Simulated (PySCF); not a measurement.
# Geometry relaxation, with input and output: CH₇BGeNO₄

System: CH₇BGeNO₄, multiplicity 2.
Method: PBE0-D3(BJ)/def2-SVP geometry optimisation, gas phase (PySCF 2.14.0).

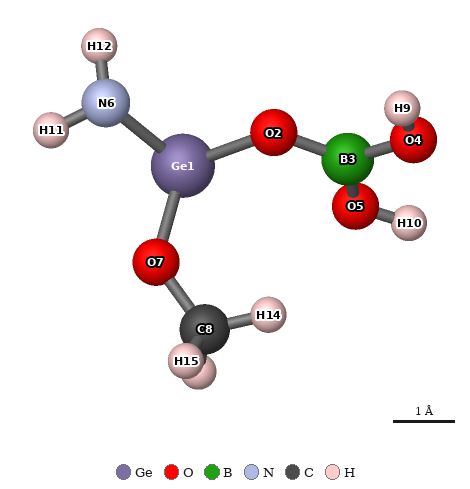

Figure 1. The input geometry (ball-and-stick view, seen at a tilt; atoms are numbered from 1 in the order of the input). Sticks mark near contacts.

### Input file
```
{"job": {"xc": "PBE0", "basis": "def2-SVP", "d3": "d3bj", "grid": 2, "kind": "geom", "shake": 0.01}, "charge": 0, "multiplicity": 2}
Ge    -0.135743     1.342095    -0.170452
O      0.532610    -0.004966    -1.174329
B     -0.198005    -1.080331    -1.535471
O      0.412378    -2.150778    -2.153615
O     -1.518397    -1.096955    -1.256290
N      1.352592     2.494399    -0.123288
O     -0.059516     0.793783     1.559799
C     -0.532758    -0.392853     2.097556
H      1.316626    -2.058697    -2.286209
H     -1.975990    -1.880152    -1.531835
H      1.350994     3.068708     0.716397
H      1.480840     3.087515    -0.923459
H     -1.588687    -0.258418     2.488889
H     -0.563012    -1.209975     1.380001
H      0.115142    -0.678747     2.926977
```

The first line tells a small driver script what to run in PySCF; the rest is the geometry in Å.

Launched with:
```bash
OMP_NUM_THREADS=1 python <driver script> task.json out
```

### The program's output
```
step   0  E = -2498.70317004  max force = 0.061574
step   1  E = -2498.70946534  max force = 0.014790
step   2  E = -2498.71022867  max force = 0.003136
step   3  E = -2498.71035257  max force = 0.002274
step   4  E = -2498.71047348  max force = 0.001038
step   5  E = -2498.71053402  max force = 0.001065
step   6  E = -2498.71056948  max force = 0.000406
step   7  E = -2498.71058999  max force = 0.000501
step   8  E = -2498.71061410  max force = 0.000750
step   9  E = -2498.71067392  max force = 0.001399
step  10  E = -2498.71073803  max force = 0.001609
step  11  E = -2498.71080165  max force = 0.000957
step  12  E = -2498.71086529  max force = 0.001237
step  13  E = -2498.71090715  max force = 0.001797
step  14  E = -2498.71094937  max force = 0.001242
step  15  E = -2498.71098236  max force = 0.000419
step  16  E = -2498.71098884  max force = 0.000302
optimisation converged
```

### Trajectory as extended XYZ (Å, eV, eV/Å), 7 of the 17 frames kept, from step=0 to step=16
```
15
Properties=species:S:1:pos:R:3:forces:R:3 step=0 energy=-67993.17651
Ge   -0.1357    1.3421   -0.1704    1.0685   0.1491   0.7462
O     0.5326   -0.0050   -1.1743    0.1366   0.3624   0.0721
B    -0.1980   -1.0803   -1.5355    1.0310  -0.5567  -0.4166
O     0.4124   -2.1508   -2.1536   -3.1663  -0.1990   0.4653
O    -1.5184   -1.0970   -1.2563   -0.4849   0.4398   0.3142
N     1.3526    2.4944   -0.1233   -0.6903  -0.7613   0.4530
O    -0.0595    0.7938    1.5598    0.1325   0.5989  -0.7000
C    -0.5328   -0.3928    2.0976   -1.2821   0.5377   0.1899
H     1.3166   -2.0587   -2.2862    2.5696   0.4753  -0.2790
H    -1.9760   -1.8801   -1.5318   -0.2799  -0.6565  -0.2337
H     1.3510    3.0687    0.7164   -0.0192   0.0742   0.0791
H     1.4808    3.0875   -0.9235   -0.0004   0.3788  -0.5461
H    -1.5887   -0.2584    2.4889    0.7755  -0.2241  -0.1469
H    -0.5630   -1.2100    1.3800    0.0262  -0.4675  -0.3516
H     0.1151   -0.6787    2.9270    0.1832  -0.1510   0.3541
15
Properties=species:S:1:pos:R:3:forces:R:3 step=3 energy=-67993.37196
Ge   -0.0101    1.3066   -0.1343    0.0137  -0.0371   0.1113
O     0.6183   -0.0563   -1.1480    0.0348  -0.0687  -0.0416
B    -0.1099   -1.1451   -1.5146   -0.0481   0.0195   0.0017
O     0.4276   -2.1441   -2.2795    0.0590   0.0927   0.0347
O    -1.4118   -1.2637   -1.1075   -0.0609  -0.0180   0.0232
N     1.3655    2.5250   -0.1162   -0.0195  -0.0572   0.0271
O    -0.0225    0.8056    1.5806    0.0784   0.0648  -0.1169
C    -0.6649   -0.3261    2.0967   -0.1165   0.0521  -0.0119
H     1.3473   -1.9522   -2.4877    0.0204  -0.0109  -0.0104
H    -1.8077   -2.0810   -1.4247   -0.0154  -0.0092   0.0003
H     1.3475    3.1135    0.7151   -0.0082   0.0102   0.0011
H     1.4319    3.1148   -0.9417   -0.0060   0.0114  -0.0180
H    -1.6654   -0.0718    2.4975    0.0619  -0.0284  -0.0124
H    -0.7981   -1.1265    1.3504   -0.0024  -0.0121  -0.0060
H    -0.0601   -0.7241    2.9277    0.0087  -0.0092   0.0179
15
Properties=species:S:1:pos:R:3:forces:R:3 step=5 energy=-67993.37689
Ge   -0.0013    1.2920   -0.1197    0.0139   0.0063  -0.0162
O     0.6044   -0.0621   -1.1556   -0.0298   0.0067  -0.0078
B    -0.1116   -1.1579   -1.5235    0.0548  -0.0234   0.0015
O     0.4492   -2.1174   -2.3206   -0.0093   0.0104  -0.0004
O    -1.3984   -1.3284   -1.0869   -0.0194   0.0019  -0.0028
N     1.3771    2.5039   -0.1253   -0.0139   0.0129  -0.0026
O     0.0261    0.7873    1.5871    0.0216   0.0001   0.0150
C    -0.6875   -0.2964    2.1146   -0.0280  -0.0348   0.0218
H     1.3576   -1.8847   -2.5383   -0.0077  -0.0072  -0.0002
H    -1.7771   -2.1509   -1.4128    0.0036   0.0052   0.0015
H     1.3697    3.0938    0.7055   -0.0016   0.0056  -0.0065
H     1.4245    3.0953   -0.9518    0.0115  -0.0032   0.0018
H    -1.6407    0.0299    2.5683   -0.0084   0.0195   0.0043
H    -0.9220   -1.0682    1.3623    0.0109   0.0004  -0.0001
H    -0.0823   -0.7619    2.9107    0.0018  -0.0006  -0.0093
15
Properties=species:S:1:pos:R:3:forces:R:3 step=8 energy=-67993.37907
Ge    0.0192    1.2703   -0.1099   -0.0261  -0.0001   0.0289
O     0.6073   -0.0626   -1.1808    0.0376   0.0087  -0.0386
B    -0.0933   -1.1731   -1.5311   -0.0295   0.0018   0.0344
O     0.4497   -2.1101   -2.3648    0.0039  -0.0042  -0.0055
O    -1.3573   -1.3786   -1.0419    0.0036   0.0030  -0.0084
N     1.3845    2.4950   -0.1387   -0.0023  -0.0014   0.0183
O     0.0848    0.7428    1.5910   -0.0033  -0.0201  -0.0112
C    -0.7202   -0.2668    2.1411    0.0152   0.0229  -0.0106
H     1.3423   -1.8596   -2.6229    0.0041   0.0033   0.0001
H    -1.7293   -2.2062   -1.3619   -0.0030  -0.0030  -0.0008
H     1.3707    3.1044    0.6775    0.0009   0.0038  -0.0075
H     1.4361    3.0661   -0.9789    0.0058  -0.0129  -0.0082
H    -1.6040    0.1593    2.6498   -0.0014  -0.0094  -0.0018
H    -1.0730   -0.9935    1.3900   -0.0042   0.0028   0.0024
H    -0.1298   -0.8132    2.8954   -0.0011   0.0048   0.0084
15
Properties=species:S:1:pos:R:3:forces:R:3 step=11 energy=-67993.38418
Ge    0.0347    1.2333   -0.0991   -0.0122   0.0242   0.0327
O     0.6069   -0.0186   -1.2763   -0.0113  -0.0237   0.0132
B    -0.0758   -1.1646   -1.5383   -0.0304   0.0145   0.0037
O     0.4238   -2.1075   -2.3916    0.0025  -0.0081  -0.0079
O    -1.2905   -1.3954   -0.9438    0.0130  -0.0072  -0.0074
N     1.3958    2.4547   -0.1604    0.0310  -0.0316   0.0346
O     0.1662    0.6243    1.5731    0.0027  -0.0283  -0.0222
C    -0.7678   -0.2244    2.1889    0.0255   0.0492  -0.0292
H     1.2830   -1.8422   -2.7329    0.0195   0.0124  -0.0011
H    -1.6562   -2.2453   -1.2080   -0.0055  -0.0004   0.0023
H     1.3349    3.1861    0.5434   -0.0050   0.0207  -0.0084
H     1.5762    2.8662   -1.0721   -0.0145   0.0033  -0.0208
H    -1.5369    0.3518    2.7354   -0.0038  -0.0197  -0.0062
H    -1.2731   -0.8937    1.4734   -0.0106  -0.0071  -0.0028
H    -0.2334   -0.8505    2.9220   -0.0008   0.0019   0.0193
15
Properties=species:S:1:pos:R:3:forces:R:3 step=13 energy=-67993.38705
Ge    0.0326    1.2466   -0.0707    0.0277   0.0207  -0.0571
O     0.5800    0.0042   -1.2708   -0.0827  -0.0010   0.0647
B    -0.1003   -1.1443   -1.5309    0.0924  -0.0037  -0.0766
O     0.4173   -2.0787   -2.3852   -0.0117   0.0121   0.0136
O    -1.3133   -1.3850   -0.9411   -0.0159  -0.0019   0.0087
N     1.4203    2.4367   -0.1620    0.0154   0.0113   0.0016
O     0.1767    0.6046    1.5854    0.0545   0.0044   0.0082
C    -0.7638   -0.2377    2.1922   -0.0690  -0.0690   0.0497
H     1.2785   -1.7958   -2.7098   -0.0224  -0.0153   0.0020
H    -1.6729   -2.2382   -1.2032    0.0054   0.0036  -0.0032
H     1.3522    3.2310    0.4697   -0.0110   0.0005  -0.0061
H     1.6296    2.7645   -1.1023   -0.0042   0.0001   0.0086
H    -1.5727    0.3333    2.6835   -0.0046   0.0256  -0.0018
H    -1.2262   -0.9459    1.4839    0.0221   0.0024   0.0025
H    -0.2503   -0.8208    2.9750    0.0040   0.0101  -0.0150
15
Properties=species:S:1:pos:R:3:forces:R:3 step=16 energy=-67993.38927
Ge    0.0482    1.2447   -0.0428   -0.0085   0.0045   0.0080
O     0.5620    0.0101   -1.2604    0.0155  -0.0010  -0.0072
B    -0.1128   -1.1362   -1.5389   -0.0147   0.0002   0.0080
O     0.3912   -2.0510   -2.4206    0.0025   0.0008  -0.0003
O    -1.3158   -1.3957   -0.9350    0.0013   0.0003   0.0016
N     1.4461    2.4232   -0.1541   -0.0064  -0.0004  -0.0136
O     0.2039    0.5742    1.6034    0.0052  -0.0086  -0.0041
C    -0.7650   -0.2374    2.2138    0.0022   0.0079  -0.0015
H     1.2463   -1.7647   -2.7564    0.0000   0.0006  -0.0018
H    -1.6743   -2.2444   -1.2122   -0.0010   0.0000  -0.0011
H     1.3532    3.2581    0.4194    0.0012  -0.0048   0.0069
H     1.6735    2.6930   -1.1088    0.0051   0.0016   0.0045
H    -1.5945    0.3579    2.6380   -0.0013  -0.0036  -0.0026
H    -1.1925   -0.9828    1.5224   -0.0003  -0.0004   0.0000
H    -0.2820   -0.7748    3.0459   -0.0007   0.0027   0.0031
```

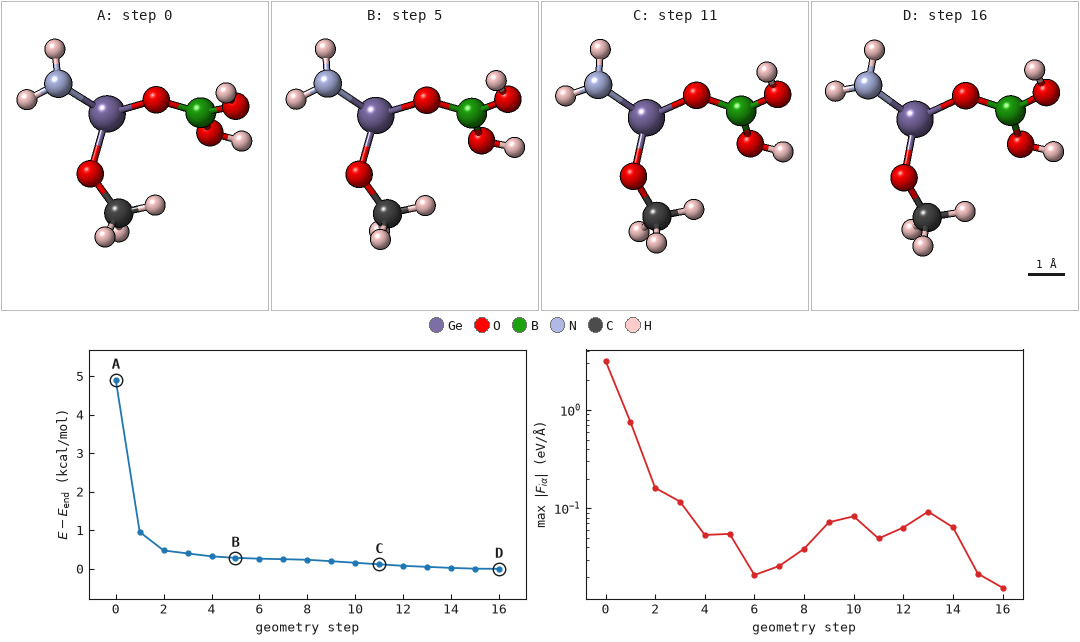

Figure 2. Frames of the relaxation (ball-and-stick view, seen at a tilt) above the curves, on which the letters mark them (steps are counted from 0).

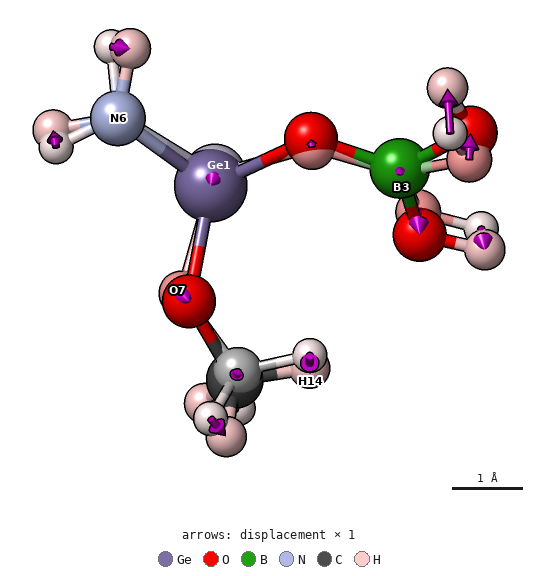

Figure 3. Start (faint) and end (solid) with the displacements as pink arrows, at true length (ball-and-stick view, seen at a tilt). The two geometries are laid on each other by the best rigid fit. The atom that moves furthest after the best rigid fit is H9 (0.70 Å). Largest moves by element: H 0.70 Å, O 0.47 Å, Ge 0.25 Å, C 0.23 Å, B 0.10 Å, N 0.06 Å. Among the contacts that change: Ge1–N6 1.883 → 1.832 Å, O4–H9 0.919 → 0.962 Å, Ge1–O7 1.817 → 1.784 Å, C8–H13 1.134 → 1.106 Å. Among the angles that change: N6–Ge1–O7 97.3° → 103.4°, B3–O4–H9 115.0° → 110.7°, Ge1–O7–C8 127.8° → 123.9°. Over 16 geometry steps the energy falls by 4.91 kcal/mol. The largest force component goes from 3.2 to 0.015 eV/Å. (Atoms are counted from 1 in the order of the input.)

### Summary

```json
{"quantity": "outcome", "value": "converged"}
{"quantity": "total energy", "value": "−2498.710989 hartree"}
{"quantity": "⟨S²⟩", "value": "0.754"}
{"quantity": "dipole moment", "value": "1.48 D"}
{"quantity": "point group", "value": "C1"}
{"quantity": "hardware", "value": "1 CPU thread, shared host"}
{"quantity": "wall time", "value": "12 min"}
{"quantity": "peak memory", "value": "0.93 GiB"}
```

Hardware: one thread of Intel Xeon Platinum 8259CL. The machine was shared with other jobs.
